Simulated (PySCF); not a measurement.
C$_{6}$H$_{8}$S: excited-state calculation

System: C$_{6}$H$_{8}$S (2-ethylthiophene), SMILES CCc1cccs1.
Method: TDDFT PBE0/def2-SVPD, vertical, gas phase, core orbitals frozen in the response (PySCF 2.14.0).

The geometry comes from this level: GFN2-xTB.

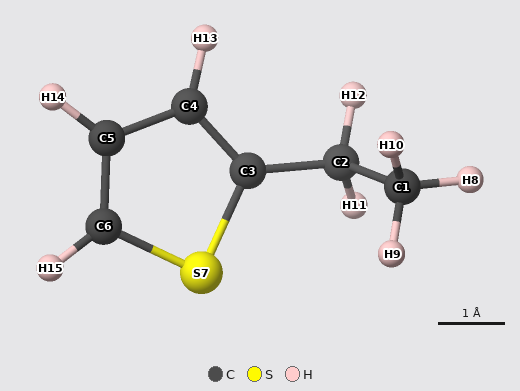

Figure 1. The structure (ball-and-stick view, seen at a tilt; atoms are numbered from 1 in the order of the input).

### Summary

- outcome: converged
- total energy: −630.940558 hartree
- HOMO: −6.58 eV
- LUMO: −0.34 eV
- dipole moment: 0.75 D
- mean polarisability: 86.32 a.u.
- lowest singlet excitation: 5.56 eV
- hardware: 1 CPU thread, shared host
- wall time: 37 s
- peak memory: 0.85 GiB

### Input
```
{"job": {"kind": "uv", "xc": "PBE0", "basis": "def2-SVPD", "nstates": 6, "ntriplets": 2}, "charge": 0, "multiplicity": 1}
C     -2.238187     0.390537     0.076488
C     -1.256510    -0.596249    -0.558607
C      0.156101    -0.208094    -0.284744
C      1.045045    -0.784152     0.566367
C      2.296630    -0.125678     0.600047
C      2.340856     0.947356    -0.225479
S      0.855664     1.176192    -1.063603
H     -3.262770     0.086189    -0.122953
H     -2.084860     1.386725    -0.331800
H     -2.089612     0.431298     1.153100
H     -1.428413    -0.625421    -1.637664
H     -1.429576    -1.597204    -0.157179
H      0.817935    -1.657175     1.152281
H      3.121499    -0.442070     1.213359
H      3.151783     1.625736    -0.401526
```

The first line tells a small driver script what to run in PySCF; the rest is the geometry in Å.

Launch command:
```bash
OMP_NUM_THREADS=1 python <driver script> task.json out
```

### Output
```
coarse grid: 13104 points
cycle   1  E = -630.8275486873  dE =  1.044e+00  |g| = 3.786e-01  |ddm| = 7.809e+00
cycle   2  E = -630.8035398444  dE =  2.401e-02  |g| = 4.801e-01  |ddm| = 2.133e+00
cycle   3  E = -630.8661673996  dE = -6.263e-02  |g| = 8.749e-02  |ddm| = 1.443e+00
cycle   4  E = -630.8683104305  dE = -2.143e-03  |g| = 3.103e-02  |ddm| = 3.178e-01
cycle   5  E = -630.8685596828  dE = -2.493e-04  |g| = 7.915e-03  |ddm| = 8.289e-02
cycle   6  E = -630.8685753214  dE = -1.564e-05  |g| = 2.466e-03  |ddm| = 2.230e-02
cycle   7  E = -630.8685767973  dE = -1.476e-06  |g| = 4.136e-04  |ddm| = 5.852e-03
final grid: 121976 points
cycle   8  E = -630.9405337423  dE = -2.781e-05  |g| = 9.440e-03  |ddm| = 1.412e-01
cycle   9  E = -630.9405080837  dE =  2.566e-05  |g| = 1.321e-02  |ddm| = 4.644e-02
cycle  10  E = -630.9405574081  dE = -4.932e-05  |g| = 1.740e-03  |ddm| = 3.617e-02
cycle  11  E = -630.9405582877  dE = -8.796e-07  |g| = 3.082e-04  |ddm| = 5.391e-03
cycle  12  E = -630.9405583095  dE = -2.176e-08  |g| = 1.174e-04  |ddm| = 9.572e-04
cycle  13  E = -630.9405583127  dE = -3.262e-09  |g| = 4.196e-05  |ddm| = 3.355e-04
cycle  14  E = -630.9405583131  dE = -4.062e-10  |g| = 1.834e-05  |ddm| = 1.184e-04
```

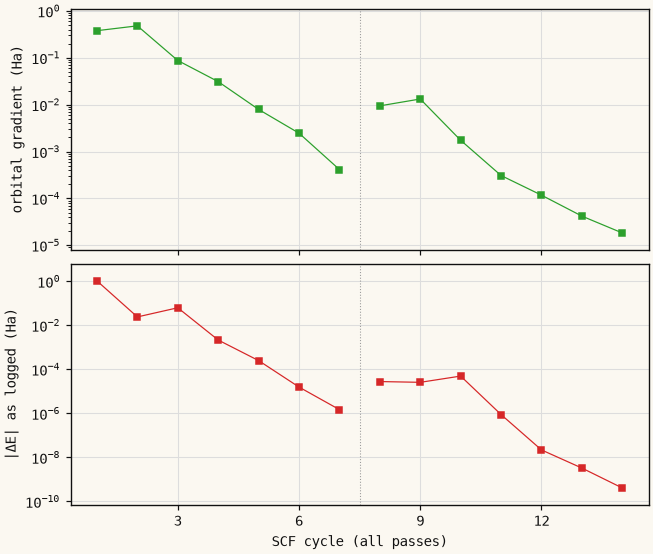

Figure 2. Convergence of the self-consistent field: orbital gradient and size of the energy change against the SCF cycle. The dotted line marks the change from a coarse to the final integration grid. The first 7 cycles use a coarse grid, the final grid takes over at cycle 8, and the field converges after 14 cycles in all.

```
converged SCF energy = -630.9405583131

Static polarisability (au): isotropic 86.322, principal 62.941 90.543 105.483

Singlet excitations
state   eV       nm        f      main configurations
  1   5.5613    222.9   0.12433   H->L 0.92
  2   5.8244    212.9   0.00692   H->L+1 0.88
  3   5.8921    210.4   0.07280   H-1->L 0.83
  4   6.2475    198.5   0.00068   H-1->L+1 0.88
  5   6.2998    196.8   0.00237   H->L+2 0.92
  6   6.8418    181.2   0.00180   H-1->L+2 0.67, H->L+4 0.17

Triplet excitations (Tamm-Dancoff, eV): 3.6833 4.6629
```

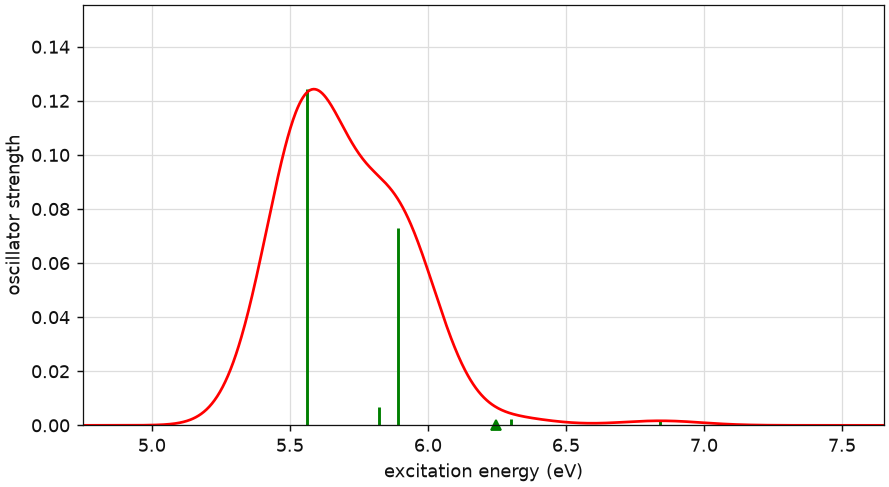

Figure 3. Computed excitations as sticks (degenerate states added up, dark ones marked on the axis), with a Gaussian envelope of 0.35 eV full width at half maximum, scaled to the tallest. Of the 6 states the lowest lies at 5.56 eV (f = 0.124); the strongest line is at 5.56 eV, or 223 nm (f = 0.124).

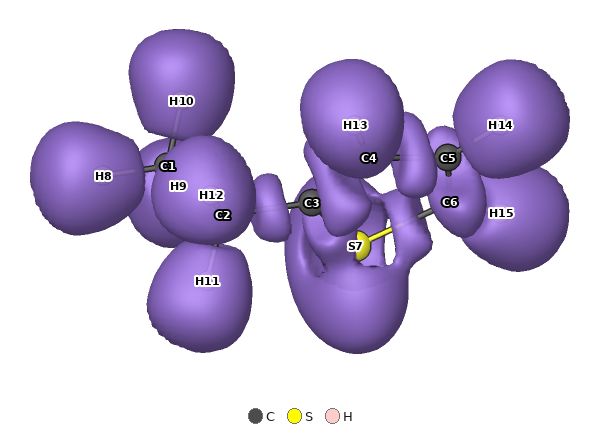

Figure 4. Isosurface of the ELF at 0.75 (purple), seen at an oblique angle. Only the valence region is drawn (cores and ρ < 0.01 e/Å³ removed). Profiles from the grid: C–C (1.35 Å): the ELF peaks at about 0.95 between the atoms; a multiple bond by its length, whose ELF region spreads away from the axis. C–S (1.72 Å): the ELF peaks at about 0.90 between the atoms (localised, shared-pair bonding).

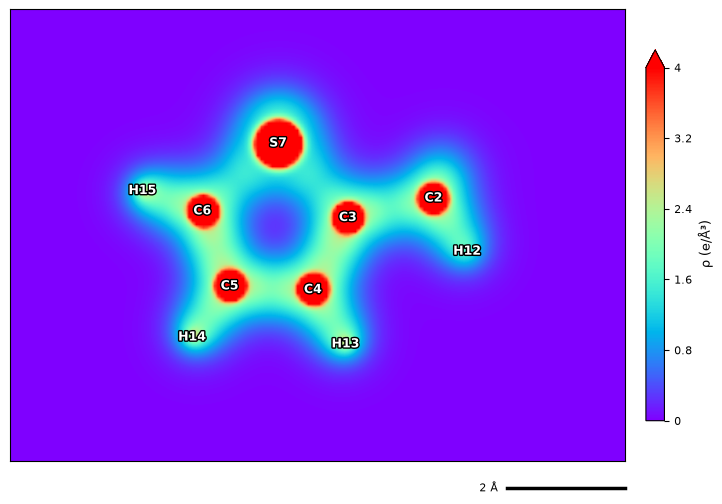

Figure 5. Electron density on the plane of atoms C5, C6 and S7. The section cuts through C, S and H sites. C–C (1.35 Å): ρ at the midpoint is about 2.2 e/Å³. C–S (1.72 Å): ρ at the midpoint is about 1.5 e/Å³. C–H (1.07 Å): ρ is about 2 e/Å³ halfway. C–C (1.41 Å): ρ at the midpoint is about 2 e/Å³.

Hardware: one thread of Intel Xeon Platinum 8488C. The machine was shared with other jobs.
